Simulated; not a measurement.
SmNbS3

Input

```
crystal:
  lattice:
    - [4.7701477867, 0.0, 0.0]
    - [0.0, 4.7701477867, 0.0]
    - [0.0, 0.0, 4.7701477867]
  atoms:
    - { symbol: Sm, position: [0.0, 0.0, 0.0] }
    - { symbol: Nb, position: [0.5, 0.5, 0.5] }
    - { symbol: S, position: [0.0, 0.5, 0.5] }
    - { symbol: S, position: [0.5, 0.0, 0.5] }
    - { symbol: S, position: [0.5, 0.5, 0.0] }
basis:
  ecutwfc: 690
kpoints:
  mp_grid: { grid: [8, 8, 8] }
hamiltonian:
  xc: pbe
  pseudopotentials:
    kind: paw
    paw: { Sm: "pseudopotentials/pbe/nc/lanthanide_3plus/Sm.nc.paw" }
scf:
  occupations: { method: gaussian, width: 0.1 }
  n_extra_bands: 12
output:
  forces: true
  stress: true
  eigenvalues: true
  populations: true
  dos: { projected: true, de: 0.02, nscf_kmesh: { grid: [10, 10, 10] } }
  bader: false
  write_density: true
  write_potential: true
  elf: true
  volumetric_format: npy
checkpoint:
  read: start.run
  write: ck
  compress: false
  write_wavefunctions: false
  write_every: 100000
```

Launched as:

```sh
dft run input.yaml --threads 1 --pin off --max-ram 2560MiB --backend cpu --events-out ev --progress --plain --runs-dir out
```

Below, planes, directions and counts refer to the conventional cell (a = 4.77 Å, b = 4.77 Å, c = 4.77 Å, α = 90.00°, β = 90.00°, γ = 90.00°).

Space group Pm-3m; a structure generated by program, which may or may not match a known phase; computed without spin polarisation; no Hubbard U on the f states and no spin–orbit coupling.

Theory: DFT PBE, scalar-relativistic, plane waves, PAW; 4f electrons in the core of a trivalent norm-conserving potential.

The density is the valence pseudo-density of a pseudopotential calculation; it isn't the true density close to the nuclei.

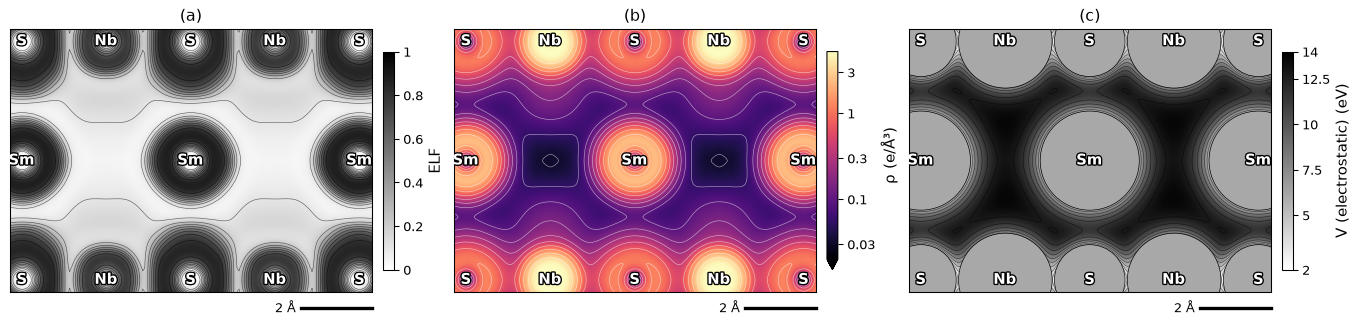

Figure 1. (a) ELF; (b) valence charge density (pseudo); (c) electrostatic potential (local pseudopotential plus Hartree) felt by an electron on the (101̄) plane of the conventional cell. Grey discs cover the atomic cores in the potential map.

Q: Interpret the plot.

A: The section cuts through Sm, Nb and S sites. Nb–S (2.39 Å): ρ at the midpoint is about 0.56 e/Å³; the ELF peaks at about 0.85 in the valence shell of S, 0.8 Å from its nucleus, and is about 0.35 at the midpoint. Sm–S (3.37 Å): ρ at the midpoint is about 0.1 e/Å³; the ELF is about 0.15 at the midpoint (no localised pair shows between them). Between the atoms the lowest density in this plane is 0.03 e/Å³. The features right at Sm and Nb lie inside the core regions, where the map follows smoothed inner orbitals and isn't to be read closely. Outside the cores the potential energy rises away from the atoms and is highest about 1.8 Å from the nearest atoms; its zero is arbitrary.

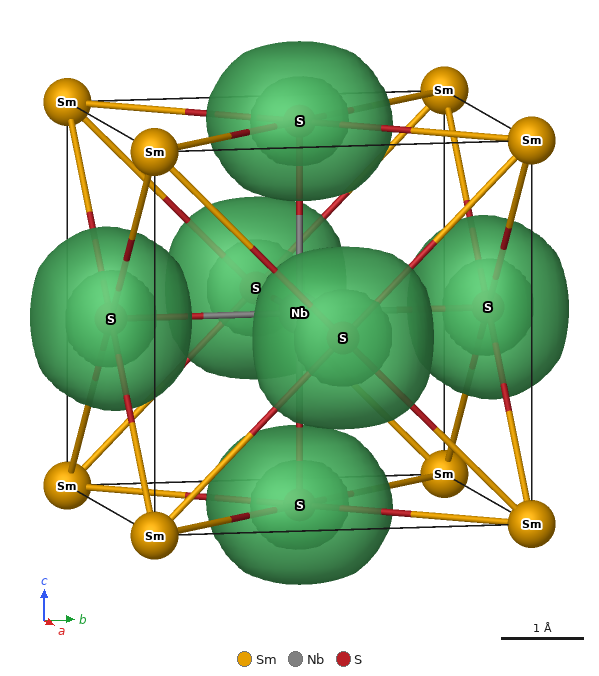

Figure 2. Isosurface of the electron localisation function at 0.75 (green), seen slightly off an axis. Core shells and regions of very low density are left out. Sticks mark near contacts.

Q: Identify the bonds, lone pairs and shells in this picture.

A: The surface consists of three regions wrapped around S (the valence shell of each), counted in one cell of 5 atoms. Regions shared between cells count once.

Q: Metal or insulator at this level of theory?

A: It is gapless in this calculation (a metal or semimetal); semilocal functionals without U, or without the true magnetic order, often close the gap of such compounds.

Run time: the PBE single point behind this (5 atoms in its input) took 31 s of wall time on one thread of Intel Xeon at 2.7 GHz, with a peak memory of 0.59 GiB. The host was shared, so the time is rough. The program was a development build.
